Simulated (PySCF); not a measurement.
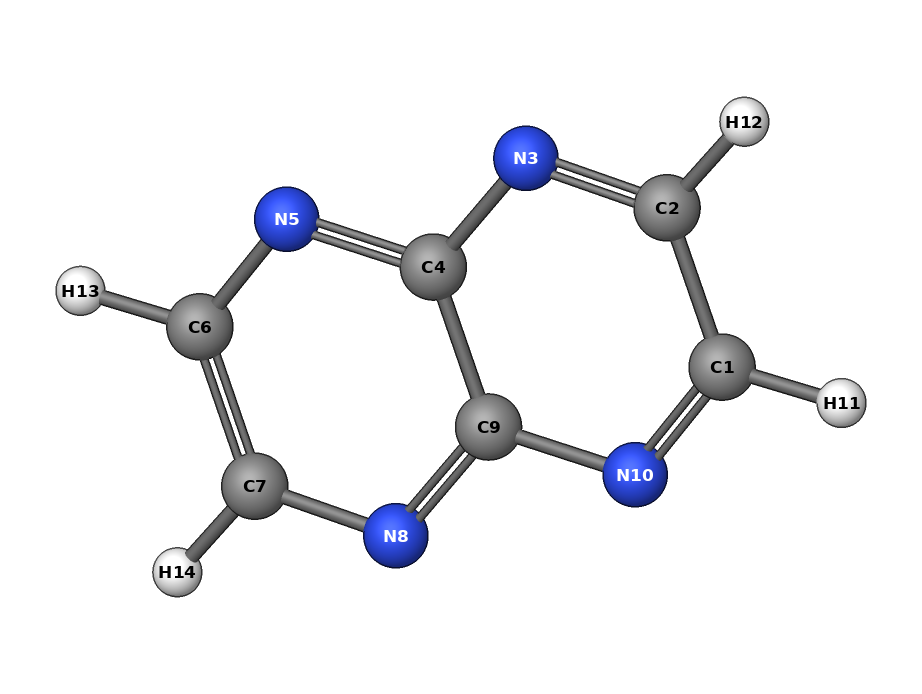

The questions are on isotropic NMR shieldings of the C atoms. The geometry was computed by an optimisation with PBE0-D3(BJ)/def2-SVP. No frequency run is at hand to confirm it as a minimum. Method: GIAO PBE0/pcSseg-1 NMR shielding, non-relativistic, IEF-PCM water (PySCF 2.14.0).

Give the isotropic NMR shieldings of the C atoms atom by atom.

| atom | σ (ppm) |
| --- | --- |
| C1 | 28.6 |
| C2 | 28.6 |
| C4 | 34.2 |
| C6 | 28.5 |
| C7 | 28.5 |
| C9 | 34.2 |

Timing: the PBE0/pcSseg-1 NMR shielding run behind this (14 atoms in its input) took 22 s (wall time) on one thread of Arm Neoverse V2, with a peak memory of 1 GiB. The host was shared with other jobs.
